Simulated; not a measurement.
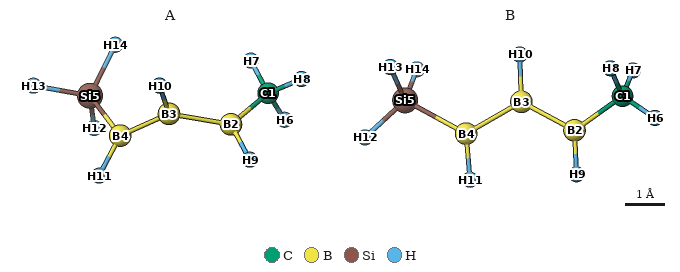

Two geometries of CH9B3Si, drawn at one scale. One is the start of a relaxation, the other its converged end. The picture is a ball-and-stick view, seen from a free direction.

The calculation used RKS B3LYP/6-31G. (no spin polarisation; force threshold 0.015 eV/Å; at most 40 steps)

Q: Which of the two is the end point?

A: Structure A is the relaxed one. The run was meant to prepare an end point of a later path (torsion) calculation, from a guessed geometry; whether the relaxed structure still is that end point isn't judged here. Over 31 geometry steps the energy falls by 2.122 eV. Largest force component: 2.2 eV/Å at the start, 0.0062 eV/Å at the end. The atom that moves furthest after the best rigid fit is H10 (2.38 Å). Largest moves by element: H 2.38 Å, B 1.28 Å, C 0.89 Å, Si 0.73 Å. Near-neighbour distances that change, for instance: B4–Si5 1.892 → 2.043 Å, Si5–H12 1.437 → 1.509 Å, B3–B4 1.686 → 1.618 Å, B2–H9 1.145 → 1.207 Å. Bond angles that change, for instance: B3–B4–H11 114.4° → 123.8°, C1–B2–B3 118.5° → 127.3°, Si5–B4–H11 122.0° → 114.9°. Among other motions, groups turn about B2–B3 by about 95°, B3–B4 by about 90°, B4–Si5 by about 60°.

Cost: the B3LYP/6-31G relaxation behind this (14 atoms in its input) needed 1.8 min of wall time on one thread of Intel Xeon Platinum 8488C (Sapphire Rapids), with a peak memory of 0.17 GiB. Command: `dft run input.yaml --threads 1 --pin off --max-ram 2048MiB --backend cpu --events-out ev --progress --plain --runs-dir out`. The host was shared with other jobs. The program was a development build.
